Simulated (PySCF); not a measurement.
NMR shielding calculation of C₇H₄F₂O

- system: C₇H₄F₂O
- method: GIAO HF/6-31G NMR shielding, non-relativistic, gas phase (PySCF 2.14.0)

The run did not end well. The geometry comes from this level: GFN2-xTB.

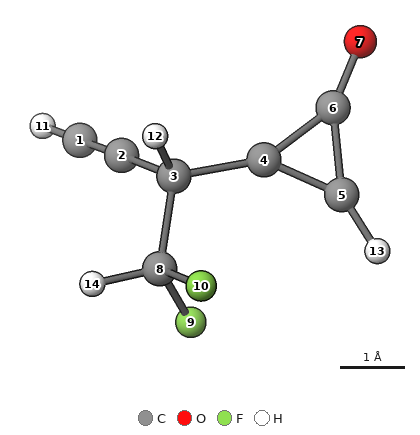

The structure as given in the input (ball-and-stick view, seen at a tilt; atoms are numbered from 1 in the order of the input). Bond lengths as drawn: C–C 1.20 to 1.54 Å, C–F 1.35 Å, C–H 1.05 to 1.10 Å and C–O 1.19 Å.

## The input
```
{"job": {"kind": "nmr", "xc": "HF", "basis": "6-31G", "pop": false, "scf": {"diis": false, "conv": 1e-15, "max_cycle": 76}}, "charge": 0, "multiplicity": 1}
C     -0.592327     2.424287    -1.111503
C     -0.507907     1.489846    -0.370561
C     -0.401425     0.319728     0.489975
C      0.923874    -0.319644     0.313485
C      1.560867    -1.465339    -0.016480
C      2.358988    -0.322802     0.300134
O      3.401286     0.230297     0.451904
C     -1.542690    -0.665805     0.181103
F     -1.389835    -1.223435    -1.039681
F     -1.532940    -1.686851     1.071015
H     -0.666851     3.259069    -1.742511
H     -0.504960     0.634393     1.537840
H      1.428569    -2.484569    -0.303840
H     -2.535328    -0.189648     0.216954
```

The first line tells a small driver script what to run in PySCF; the rest is the geometry in Å.

Run as:
```bash
OMP_NUM_THREADS=1 python <driver script> task.json out
```

## What the program printed
```
final grid: 134360 points
cycle   1  E = -540.4628874946  dE =  3.098e+00  |g| = 1.051e+00  |ddm| = 4.133e+00
cycle   2  E = -540.6266614165  dE = -1.638e-01  |g| = 8.296e-01  |ddm| = 3.316e+00
cycle   3  E = -540.6773929842  dE = -5.073e-02  |g| = 6.707e-01  |ddm| = 2.092e+00
cycle   4  E = -540.6959830425  dE = -1.859e-02  |g| = 5.929e-01  |ddm| = 1.698e+00
cycle   5  E = -540.7141597867  dE = -1.818e-02  |g| = 5.107e-01  |ddm| = 1.521e+00
cycle   6  E = -540.7234219129  dE = -9.262e-03  |g| = 4.589e-01  |ddm| = 1.273e+00
cycle   7  E = -540.7331839599  dE = -9.762e-03  |g| = 4.038e-01  |ddm| = 1.146e+00
cycle   8  E = -540.7389053552  dE = -5.721e-03  |g| = 3.650e-01  |ddm| = 9.894e-01
cycle   9  E = -540.7446895613  dE = -5.784e-03  |g| = 3.250e-01  |ddm| = 8.873e-01
cycle  10  E = -540.7484135479  dE = -3.724e-03  |g| = 2.948e-01  |ddm| = 7.795e-01
[... 56 cycles left out ...]
cycle  67  E = -540.7672723975  dE = -2.142e-07  |g| = 2.226e-03  |ddm| = 5.165e-03
cycle  68  E = -540.7672725788  dE = -1.813e-07  |g| = 2.048e-03  |ddm| = 4.753e-03
cycle  69  E = -540.7672727323  dE = -1.535e-07  |g| = 1.885e-03  |ddm| = 4.373e-03
cycle  70  E = -540.7672728623  dE = -1.299e-07  |g| = 1.734e-03  |ddm| = 4.023e-03
cycle  71  E = -540.7672729723  dE = -1.101e-07  |g| = 1.596e-03  |ddm| = 3.702e-03
cycle  72  E = -540.7672730654  dE = -9.313e-08  |g| = 1.468e-03  |ddm| = 3.406e-03
cycle  73  E = -540.7672731443  dE = -7.888e-08  |g| = 1.351e-03  |ddm| = 3.134e-03
cycle  74  E = -540.7672732111  dE = -6.675e-08  |g| = 1.243e-03  |ddm| = 2.884e-03
cycle  75  E = -540.7672732676  dE = -5.654e-08  |g| = 1.144e-03  |ddm| = 2.653e-03
cycle  76  E = -540.7672733155  dE = -4.785e-08  |g| = 1.052e-03  |ddm| = 2.441e-03
SCF not converged, last energy = -540.7672733155
```

## Outcome

- outcome: not converged
- total energy: −540.767273 hartree
- HOMO: −10.59 eV
- LUMO: 3.02 eV
- dipole moment: 4.61 D
- hardware: 1 CPU thread, shared host
- wall time: 4.7 s
- peak memory: 0.36 GiB

Some settings of this run were drawn to be unusual or wrong. The run did not converge. At least one of its steps failed, so the values that rest on that step are not results.

Hardware: one thread of Arm Neoverse V2. The machine was shared with other jobs.
